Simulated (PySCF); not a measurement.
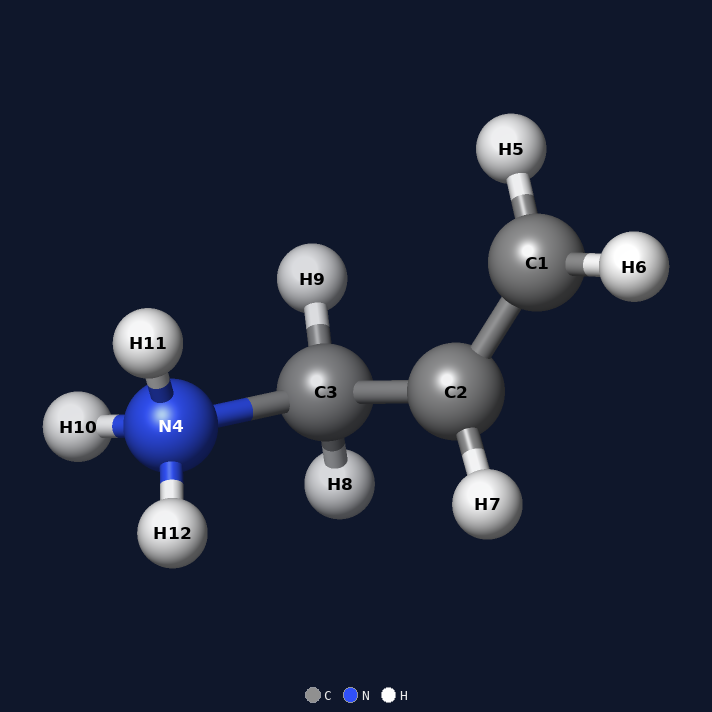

State: charge +1, singlet. The geometry was computed by an optimisation with PBE0-D3(BJ)/def2-SVP. No frequency run is at hand to confirm it as a minimum. Level of theory: B3LYP/pcJ-1 indirect spin-spin coupling, non-relativistic, gas phase (PySCF 2.14.0). Isotopes: 13C, 1H, 15N.

Give the spin–spin coupling constants of these pairs, with the number of bonds between them: C3/N4, N4/H10, N4/H11, N4/H12, C2/N4, N4/H9, C1/N4, N4/H7.

| pair | bonds apart | J (Hz) |
| --- | --- | --- |
| C3, N4 | 1 | −2.5 |
| N4, H10 | 1 | −77.2 |
| N4, H11 | 1 | −78.8 |
| N4, H12 | 1 | −78.4 |
| C2, N4 | 2 | 1.3 |
| N4, H9 | 2 | −0.9 |
| C1, N4 | 3 | −3.2 |
| N4, H7 | 3 | −1.2 |

Run time: the B3LYP/pcJ-1 indirect spin-spin coupling run behind this (12 atoms in its input) needed 18 s of wall time on one thread (processor not recorded).
